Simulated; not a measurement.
# How the atoms of AlGaN₂ vibrate

AlGaN₂ in the trigonal space group R3̄m. Drawn are two of the zone-centre modes. The arrows give direction and relative size of each atom's displacement. Modes computed with PBEsol by linear response, at the computed lattice constants.

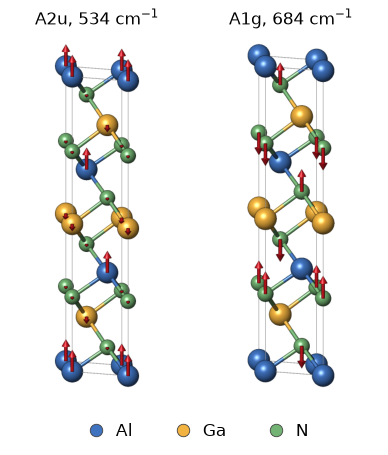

The A2u mode at 534 cm⁻¹: Al has 77 % of the kinetic energy. The A1g mode at 684 cm⁻¹: only N atoms move. It absorbs no infrared light. The electric field that a polar vibration sets up near the zone centre splits off a longitudinal mode at a higher frequency, which isn't drawn here.

This is a hypothetical crystal: its structure was drawn up for calculations, not measured.

The run (DFPT phonons, PBEsol, AlGaN2, 4 atoms, k-mesh 9×9×9, cutoff 420 eV) took 3.6 min on 2 threads of Arm Neoverse N1, shared host.
